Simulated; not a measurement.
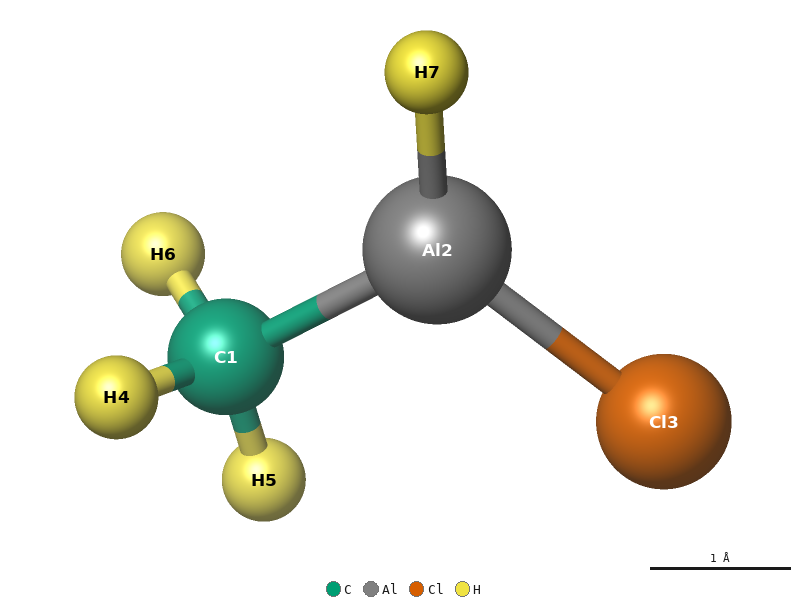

Simulated data, not a measurement (program: the program).

Geometry: moved along internal coordinates away from the minimum.

How are the neighbours of atom 2 arranged?

Answer. Al2 has 3 neighbours (C1 at 1.94, Cl3 at 2.10, H7 at 1.58 Å); the arrangement is trigonal planar.

Describe the coordination of atom 1.

Answer. C1 has 4 neighbours (Al2 at 1.94, H4 at 1.10, H5 at 1.09, H6 at 1.09 Å); the arrangement is tetrahedral.

Time and hardware: the run behind this (7 atoms in its input) took 2.2 s of wall time on 2 threads (processor not recorded). The program was a development build.
